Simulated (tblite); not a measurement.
# Frequency calculation, with input and output: CH3Cl2FSi

CH3Cl2FSi, computed with GFN2-xTB, R-SCC (tblite 0.8.0).

The geometry was optimised with GFN2-xTB.

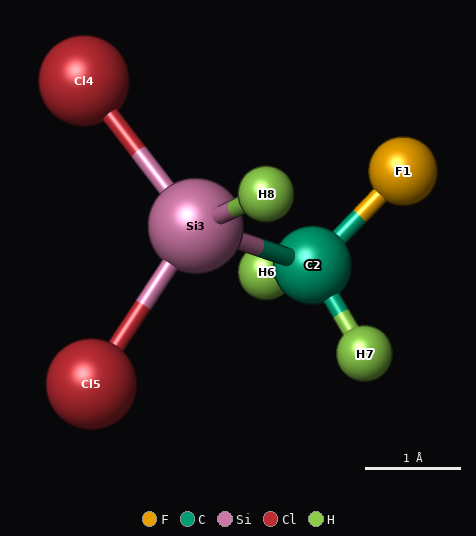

*The structure as given in the input (ball-and-stick view, seen at a tilt; atoms are numbered from 1 in the order of the input).*

**Input (calc.py)**
```python
"""GFN2-xTB harmonic vibrations"""
import json
import numpy as np
from tblite.interface import Calculator
from ase.data import atomic_masses

symbols = ["F", "C", "Si", "Cl", "Cl", "H", "H", "H"]
numbers = np.array([9, 6, 14, 17, 17, 1, 1, 1])
positions = np.array([  # bohr
    [0.640763, -1.679362, 3.290873],
    [0.850976, 0.356833, 1.678583],
    [-0.630382, -0.416730, -1.551613],
    [-4.400728, -0.564473, -1.220807],
    [0.395548, 2.402532, -3.900459],
    [-0.073958, 1.945099, 2.628516],
    [2.869954, 0.773690, 1.538394],
    [0.347827, -2.817589, -2.463487],
])

tb = Calculator("GFN2-xTB", numbers, positions, charge=0, uhf=0)
tb.set("verbosity", 0)
tb.set("accuracy", 0.1)
sp = tb.singlepoint()
h = 0.1  # bohr
n = positions.size
H, D = np.zeros((n, n)), np.zeros((n, 3))
for a in range(n):
    g, d = [], []
    for sign in (1, -1):
        x = positions.ravel().copy()
        x[a] += sign * h
        tb.update(x.reshape(-1, 3))
        y = tb.singlepoint()
        g.append(y.get('gradient').ravel())
        d.append(y.get('dipole'))
    H[a], D[a] = (g[0] - g[1]) / (2 * h), (d[0] - d[1]) / (2 * h)
mass = np.repeat(atomic_masses[numbers], 3)
H = (H + H.T) / 2 / np.sqrt(np.outer(mass, mass))
# project out translations and rotations
com = positions - atomic_masses[numbers] @ positions / atomic_masses[numbers].sum()
T = [np.tile(v, len(numbers)) for v in np.eye(3)] + [np.cross(com, v).ravel() for v in np.eye(3)]
U, sv, _ = np.linalg.svd((np.array(T) * np.sqrt(mass)).T)
Q = U[:, (sv > 1e-3 * sv.max()).sum():]
w, V = np.linalg.eigh(Q.T @ H @ Q)
freq = np.sign(w) * np.sqrt(np.abs(w)) * 5140.487
inten = (((Q @ V).T / np.sqrt(mass)) @ D) ** 2
inten = inten.sum(axis=1) * 974.88
print(f"E = {sp.get('energy'):.8f} Eh, max gradient {np.abs(sp.get('gradient')).max():.2e} Eh/bohr")
print("mode   frequency/cm^-1   IR/(km/mol)")
for i, (v, s) in enumerate(zip(freq, inten), 1):
    print(f"{i:4d} {v:14.2f} {s:14.3f}")
zpe = freq[freq > 0].sum() / 2 / 219474.63
print(f"imaginary modes: {(freq < -10).sum()}, zero-point energy {zpe:.6f} Eh = {zpe * 2625.4996:.4f} kJ/mol")
out = {k: np.asarray(sp.get(k)).tolist() for k in ("energy", "gradient", "charges", "dipole", "orbital-energies", "orbital-occupations")}
out.update(symbols=symbols, positions=(positions * 0.529177210903).tolist(), frequencies=freq.tolist(), intensities=inten.tolist(), zpe=zpe)
json.dump(out, open("results.json", "w"))
```

Command:
```bash
python calc.py
```

**The program's output**
```
E = -19.31071760 Eh, max gradient 2.63e-05 Eh/bohr
mode   frequency/cm^-1   IR/(km/mol)
   1          19.22          6.672
   2         106.52          5.181
   3         138.99          5.188
   4         192.82         12.849
   5         276.69          8.852
   6         477.14         33.836
   7         534.82         50.318
   8         606.77        271.651
   9         630.69        144.984
  10         699.21         50.954
  11         765.68        106.155
  12        1036.59         39.821
  13        1194.58         15.537
  14        1277.59          3.159
  15        1431.09          6.882
  16        2329.00        136.234
  17        2942.36         22.060
  18        2978.90         24.061
imaginary modes: 0, zero-point energy 0.040184 Eh = 105.5026 kJ/mol
```

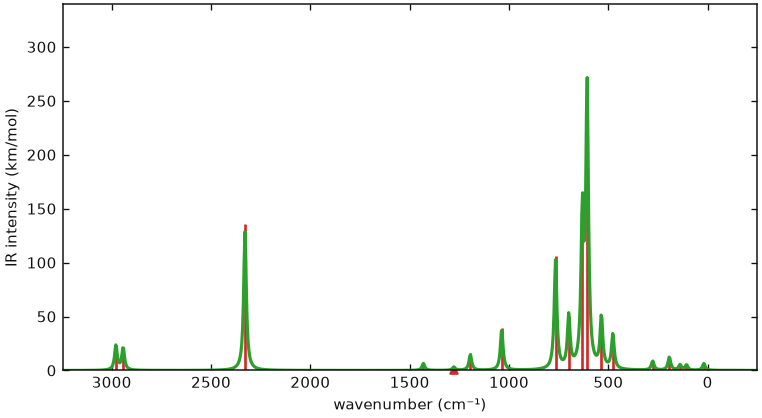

*Harmonic infrared spectrum, unscaled: sticks (degenerate modes added up, dark ones marked on the axis) with a Lorentzian envelope of 16 cm⁻¹ full width, scaled to the tallest stick.*

18 modes from 19 to 2979 cm⁻¹, none imaginary. The strongest line is at 607 cm⁻¹ (272 km/mol).

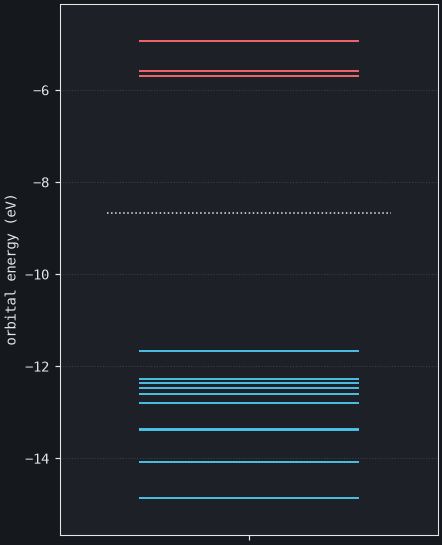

*Orbital energies near the frontier; the dotted line parts filled from empty levels, and levels within 0.02 eV of each other stand side by side.*

Highest filled −11.67 eV, lowest empty −5.69 eV, 5.98 eV apart.

**Summary**

| quantity | value |
| --- | --- |
| outcome | converged |
| total energy | −19.310718 hartree |
| basis functions | 38 |
| largest force | 0.002 eV/Å |
| HOMO | −11.67 eV |
| LUMO | −5.69 eV |
| zero-point energy | 0.040184 hartree |
| dipole moment | 1.16 D |
| wavenumbers, lowest and highest | 19 and 2979 cm⁻¹ |
| hardware | 1 thread of Arm Neoverse V1, 24 GiB of memory available, shared host |
| peak memory | 0.069 GiB |

Settings chosen away from the usual ones: displacement. These settings are looser than, or depart from, a standard set-up, so the numbers are not reference values for this system.

Timing: the tblite run behind this (8 atoms in its input) took 0.44 s of wall time on one thread of Arm Neoverse V1. The machine was shared with other jobs, which can slow a run.
